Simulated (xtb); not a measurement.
## Run report: AlNH3OF, geometry relaxation (part 1 of 3)

System: AlNH3OF.
Method: GFN1-xTB (xtb 6.7.1).

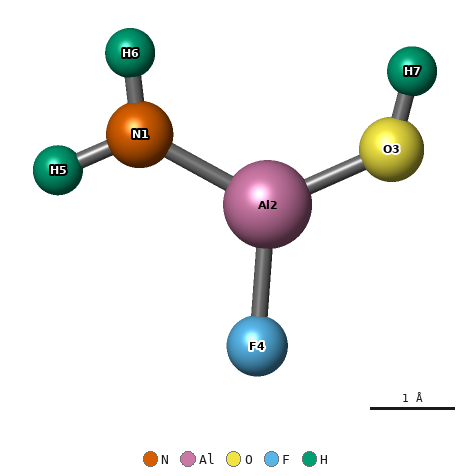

*The structure as given in the input (ball-and-stick view, seen on its broad side; atoms are numbered from 1 in the order of the input). Sticks mark near contacts.*

Bond lengths as drawn: Al–F 1.70 Å, Al–N 1.75 Å, Al–O 1.63 Å, H–N 0.99 to 1.08 Å and H–O 0.97 Å.

**Input file (coord)**
```
$coord
     -1.162143772122      1.735789034514     -0.888265764880  n
     -0.211214688949     -1.155397449857      0.419821555847  al
      2.570443269238     -1.876838192456      1.532322222675  o
     -2.502394231491     -3.417305134728      0.476777901243  f
     -2.938221767613      2.152889384741     -1.794068188197  h
     -0.103802656026      3.272344243708     -1.001649332358  h
      4.044032803960     -0.789055143337      1.727587623133  h
$end
```

**File .CHRG**
```
0
```

**File .UHF**
```
0
```

Run on 1 thread of Intel Xeon @ 2.70GHz, 189 GiB of memory available, shared host.

Run as:
```bash
xtb coord --gfn 1 --ohess crude > run.log
```

**What the program printed**
```
* xtb version 6.7.1
   ID    Z sym.   atoms
    1    7 n      1
    2   13 al     2
    3    8 o      3
    4    9 f      4
    5    1 h      5-7

           -------------------------------------------------
          |                Calculation Setup                |
           -------------------------------------------------

          program call               : xtb coord --gfn 1 --ohess crude
          coordinate file            : coord
          omp threads                :                     1

           -------------------------------------------------
          |                 G F N 1 - x T B                 |
           -------------------------------------------------

      * Hamiltonian:
        H0-scaling (s, p, d)           1.850000    2.250000    2.000000
        zeta-weighting                 0.000000
      * Dispersion:
        s8                             2.400000
        a1                             0.630000
        a2                             5.000000
        s9                             0.000000
      * Repulsion:
        kExp                           1.500000
        rExp                           1.000000
      * Coulomb:
        alpha                          2.000000
        third order                    atomic
        anisotropic                    false
      * Halogen bond correction:
        rad-scale                      1.300000
        damping                        0.440000

          ...................................................
          :                      SETUP                      :
          :.................................................:
          :  # basis functions                  28          :
          :  # atomic orbitals                  27          :
          :  # shells                           15          :
          :  # electrons                        24          :
          :  # halogen bonds                     0          :
          :  max. iterations                   250          :
          :  Hamiltonian                  GFN1-xTB          :
          :  restarted?                      false          :
          :  GBSA solvation                  false          :
          :  PC potential                    false          :
          :  electronic temp.          300.0000000     K    :
          :  accuracy                    1.0000000          :
          :  -> integral cutoff          0.2500000E+02      :
          :  -> integral neglect         0.1000000E-07      :
          :  -> SCF convergence          0.1000000E-05 Eh   :
          :  -> wf. convergence          0.2000000E-04 e    :
          :  Broyden damping             0.4000000          :
          :  net charge                          0          :
          :  unpaired electrons                  0          :
          ...................................................

 iter      E             dE          RMSdq      gap      omega  full diag
   1    -16.1483693 -0.161484E+02  0.626E+00    3.55       0.0  T
   2    -16.1585424 -0.101731E-01  0.396E+00    4.33       1.0  T
   3    -16.1558171  0.272521E-02  0.564E-01    3.84       1.0  T
   4    -16.1593656 -0.354845E-02  0.121E-01    4.18       1.0  T
   5    -16.1594458 -0.801881E-04  0.314E-02    4.15       1.2  T
   6    -16.1594474 -0.167375E-05  0.183E-03    4.15      20.6  T
   7    -16.1594475 -0.184562E-07  0.470E-04    4.15      80.5  T
   8    -16.1594475 -0.457259E-09  0.104E-04    4.15     362.1  T
   9    -16.1594475 -0.231459E-10  0.533E-05    4.15     709.1  T

   *** convergence criteria satisfied after 9 iterations ***

         #    Occupation            Energy/Eh            Energy/eV
      -------------------------------------------------------------
         1        2.0000           -0.7863041             -21.3964
       ...           ...                  ...                  ...
         6        2.0000           -0.5388132             -14.6619
         7        2.0000           -0.5237045             -14.2507
         8        2.0000           -0.5017759             -13.6540
         9        2.0000           -0.4878131             -13.2741
        10        2.0000           -0.4868731             -13.2485
        11        2.0000           -0.4734935             -12.8844
        12        2.0000           -0.4113482             -11.1934 (HOMO)
        13                         -0.2588463              -7.0436 (LUMO)
        14                         -0.1297906              -3.5318
        15                         -0.1194596              -3.2507
        16                         -0.0925967              -2.5197
        17                         -0.0314820              -0.8567
       ...                                ...                  ...
        27                          1.2082465              32.8781
      -------------------------------------------------------------
                  HL-Gap            0.1525019 Eh            4.1498 eV
             Fermi-level           -0.3350972 Eh           -9.1185 eV

 SCC (total)                   0 d,  0 h,  0 min,  0.010 sec
 SCC setup                      ...        0 min,  0.000 sec (  1.181%)
 Dispersion                     ...        0 min,  0.000 sec (  0.410%)
 classical contributions        ...        0 min,  0.000 sec (  0.180%)
 integral evaluation            ...        0 min,  0.003 sec ( 26.699%)
 iterations                     ...        0 min,  0.003 sec ( 29.029%)
 molecular gradient             ...        0 min,  0.004 sec ( 40.637%)
 printout                       ...        0 min,  0.000 sec (  1.688%)

         :::::::::::::::::::::::::::::::::::::::::::::::::::::
         ::                     SUMMARY                     ::
         :::::::::::::::::::::::::::::::::::::::::::::::::::::
         :: total energy             -16.076810494067 Eh    ::
         :: gradient norm              0.094207850451 Eh/a0 ::
         :: HOMO-LUMO gap              4.149788089833 eV    ::
         ::.................................................::
         :: SCC energy               -16.159447468073 Eh    ::
         :: -> electrostatic           0.092126748834 Eh    ::
         :: repulsion energy           0.084019498793 Eh    ::
         :: dispersion energy         -0.001382524788 Eh    ::
         :: halogen bond corr.         0.000000000000 Eh    ::
         :: add. restraining           0.000000000000 Eh    ::
         :: total charge               0.000000000000 e     ::
         :::::::::::::::::::::::::::::::::::::::::::::::::::::

      -----------------------------------------------------------
     |                   =====================                   |
     |                        A N C O P T                        |
     |                   =====================                   |
     |               Approximate Normal Coordinate               |
     |                Rational Function Optimizer                |
      -----------------------------------------------------------
      -----------------------------------------------------------
     |                   =====================                   |
     |                        A N C O P T                        |
     |                   =====================                   |
     |               Approximate Normal Coordinate               |
     |                Rational Function Optimizer                |
      -----------------------------------------------------------

          ...................................................
          :                      SETUP                      :
          :.................................................:
          :   optimization level             crude          :
          :   max. optcycles                   200          :
          :   ANC micro-cycles                  20          :
          :   degrees of freedom                15          :
          :.................................................:
          :   RF solver                   davidson          :
          :   write xtbopt.log                true          :
          :   linear?                        false          :
          :   energy convergence         0.5000000E-03 Eh   :
          :   grad. convergence          0.1000000E-01 Eh/α :
          :   maxmium RF displ.          1.0000000          :
          :   Hlow (freq-cutoff)         0.1000000E-01      :
          :   Hmax (freq-cutoff)         5.0000000          :
          :   S6 in model hess.         20.0000000          :
          ...................................................

generating ANC from exact Hessian ...
Using Lindh-Hessian (1995)
 Shifting diagonal of input Hessian by    0.0000000000000000
 Lowest  eigenvalues of input Hessian
    0.000000    0.000000    0.000000    0.000000    0.000000    0.000000
    0.016180    0.027271    0.028226    0.062022    0.065990    0.117984
    0.122069    0.207078    0.260679    0.382549    0.986543    1.159332
 Highest eigenvalues
    0.382549    0.986543    1.159332    1.274430    1.621942    1.960274

........................................................................
.............................. CYCLE    1 ..............................
........................................................................

 iter      E             dE          RMSdq      gap      omega  full diag
   1    -16.1594475 -0.161594E+02  0.895E-06    4.15       0.0  T
   2    -16.1594475 -0.728306E-12  0.378E-06    4.15   10002.8  T
   3    -16.1594475 -0.959233E-13  0.111E-06    4.15   34138.7  T
     SCC iter.                  ...        0 min,  0.001 sec
     gradient                   ...        0 min,  0.004 sec
 * total energy  :   -16.0768105 Eh     change       -0.3028333E-10 Eh
   gradient norm :     0.0942078 Eh/α   predicted     0.0000000E+00 (-100.00%)
   displ. norm   :     0.1166248 α      lambda       -0.7549461E-02
   maximum displ.:     0.0583880 α      in ANC's #13, #2, #6, ...

........................................................................
.............................. CYCLE    2 ..............................
........................................................................

 iter      E             dE          RMSdq      gap      omega  full diag
   1    -16.1687545 -0.161688E+02  0.958E-02    4.14       0.0  T
   2    -16.1687922 -0.377486E-04  0.402E-02    4.13       1.0  T
   3    -16.1687930 -0.810593E-06  0.168E-02    4.14       2.3  T
   4    -16.1687931 -0.586649E-07  0.351E-03    4.13      10.8  T
   5    -16.1687931 -0.274461E-07  0.163E-03    4.14      23.2  T
   6    -16.1687931 -0.548834E-08  0.127E-04    4.14     298.0  T
   7    -16.1687931 -0.463949E-10  0.303E-05    4.14    1248.1  T
     SCC iter.                  ...        0 min,  0.001 sec
     gradient                   ...        0 min,  0.004 sec
 * total energy  :   -16.0821680 Eh     change       -0.5357538E-02 Eh
   gradient norm :     0.0420119 Eh/α   predicted    -0.3826072E-02 ( -28.59%)
   displ. norm   :     0.1157746 α      lambda       -0.2660772E-02
   maximum displ.:     0.0743821 α      in ANC's #2, #13, #5, ...

........................................................................
.............................. CYCLE    3 ..............................
........................................................................

 iter      E             dE          RMSdq      gap      omega  full diag
   1    -16.1743095 -0.161743E+02  0.710E-02    4.13       0.0  T
   2    -16.1743470 -0.375426E-04  0.294E-02    4.13       1.3  T
   3    -16.1743474 -0.307604E-06  0.139E-02    4.13       2.7  T
   4    -16.1743474 -0.381141E-07  0.297E-03    4.13      12.7  T
   5    -16.1743474 -0.101337E-07  0.108E-03    4.13      34.9  T
   6    -16.1743474 -0.335645E-08  0.156E-04    4.13     241.7  T
   7    -16.1743474 -0.752678E-10  0.159E-05    4.13    2373.6  T
     SCC iter.                  ...        0 min,  0.002 sec
     gradient                   ...        0 min,  0.005 sec
 * total energy  :   -16.0836195 Eh     change       -0.1451420E-02 Eh
   gradient norm :     0.0219885 Eh/α   predicted    -0.1348219E-02 (  -7.11%)
   displ. norm   :     0.0878921 α      lambda       -0.6204246E-03
   maximum displ.:     0.0643813 α      in ANC's #2, #1, #5, ...

........................................................................
.............................. CYCLE    4 ..............................
........................................................................

 iter      E             dE          RMSdq      gap      omega  full diag
   1    -16.1734076 -0.161734E+02  0.281E-02    4.12       0.0  T
   2    -16.1734162 -0.854870E-05  0.814E-03    4.14       4.6  T
   3    -16.1734165 -0.276574E-06  0.446E-03    4.13       8.5  T
   4    -16.1734165 -0.159472E-07  0.192E-03    4.13      19.7  T
   5    -16.1734165 -0.338018E-08  0.329E-04    4.13     114.8  T
   6    -16.1734165 -0.164484E-09  0.130E-04    4.13     290.6  T
   7    -16.1734165 -0.132943E-10  0.801E-06    4.13    4718.0  T
     SCC iter.                  ...        0 min,  0.002 sec
     gradient                   ...        0 min,  0.004 sec
 * total energy  :   -16.0840892 Eh     change       -0.4697707E-03 Eh
   gradient norm :     0.0119591 Eh/α   predicted    -0.3126068E-03 ( -33.46%)
   displ. norm   :     0.1166777 α      lambda       -0.4608525E-03
   maximum displ.:     0.0800973 α      in ANC's #2, #5, #4, ...

........................................................................
.............................. CYCLE    5 ..............................
........................................................................

 iter      E             dE          RMSdq      gap      omega  full diag
   1    -16.1723792 -0.161724E+02  0.345E-02    4.13       0.0  T
   2    -16.1723898 -0.106494E-04  0.999E-03    4.14       3.8  T
   3    -16.1723902 -0.330240E-06  0.594E-03    4.14       6.4  T
   4    -16.1723902 -0.299981E-07  0.213E-03    4.14      17.8  T
   5    -16.1723902 -0.599522E-08  0.459E-04    4.14      82.4  T
   6    -16.1723902 -0.296449E-09  0.163E-04    4.14     231.4  T
   7    -16.1723902 -0.224780E-10  0.134E-05    4.14    2816.4  T
     SCC iter.                  ...        0 min,  0.002 sec
     gradient                   ...        0 min,  0.004 sec
 * total energy  :   -16.0843776 Eh     change       -0.2884209E-03 Eh
   gradient norm :     0.0068130 Eh/α   predicted    -0.2335622E-03 ( -19.02%)
   displ. norm   :     0.0906987 α      lambda       -0.2317309E-03
   maximum displ.:     0.0513931 α      in ANC's #4, #2, #5, ...

   *** GEOMETRY OPTIMIZATION CONVERGED AFTER 5 ITERATIONS ***

------------------------------------------------------------------------
 total energy gain   :        -0.0075671 Eh       -4.7485 kcal/mol
 total RMSD          :         0.1489201 a0        0.0788 Å
 total power (kW/mol):        -3.9735099 (step) -436.7017 (real)
------------------------------------------------------------------------

 ANCopt (total)                0 d,  0 h,  0 min,  0.046 sec
 optimizer setup                ...        0 min,  0.000 sec (  0.205%)
 model hessian                  ...        0 min,  0.000 sec (  0.517%)
 ANC generation                 ...        0 min,  0.000 sec (  0.232%)
 coordinate transformation      ...        0 min,  0.000 sec (  0.108%)
 single point calculation       ...        0 min,  0.044 sec ( 96.321%)
 optimization log               ...        0 min,  0.000 sec (  0.840%)
 hessian update                 ...        0 min,  0.000 sec (  0.096%)
 rational function              ...        0 min,  0.000 sec (  0.969%)

================
 final structure:
================
$coord
       -1.26593847715918        1.83593583660350       -0.90827191403275      n
       -0.26547227949043       -1.09654625736892        0.35970117953582      al
        2.57096840362603       -1.88853472452755        1.56862471701014      o
       -2.35047808431493       -3.37334028114569        0.46930515424393      f
       -2.97166604679333        2.08343381384157       -1.71090775323175      h
       -0.13786074551693        3.35188042486996       -1.14160150234891      h
        4.11714618664577       -0.99040206968787        1.83567613628652      h
$end

 Bond Distances (Angstroems)
 ---------------------------
N1-Al2=1.7716        N1-H5=1.0061         N1-H6=1.0075         Al2-N1=1.7716        Al2-O3=1.6846        Al2-F4=1.6347
O3-Al2=1.6846        O3-H7=0.9567         F4-Al2=1.6347        H5-N1=1.0061         H6-N1=1.0075         H7-O3=0.9567
 N  H  Rav=1.0068 sigma=0.0007  Rmin=1.0061  Rmax=1.0075     2
 O  H  Rav=0.9567 sigma=0.0000  Rmin=0.9567  Rmax=0.9567     1
 Al N  Rav=1.7716 sigma=0.0000  Rmin=1.7716  Rmax=1.7716     1
 Al O  Rav=1.6846 sigma=0.0000  Rmin=1.6846  Rmax=1.6846     1
 Al F  Rav=1.6347 sigma=0.0000  Rmin=1.6347  Rmax=1.6347     1

 selected bond angles (degree)
 --------------------
H5-N1-Al2=122.82               H6-N1-Al2=124.53               H6-N1-H5=112.10                O3-Al2-N1=128.90
F4-Al2-N1=117.21               F4-Al2-O3=113.86               H7-O3-Al2=133.99

 selected dihedral angles (degree)
```

Timing: the xtb run behind this (7 atoms in its input) took 0.48 s of wall time on one thread of Intel Xeon at 2.7 GHz. The machine was shared with other jobs, which can slow a run.
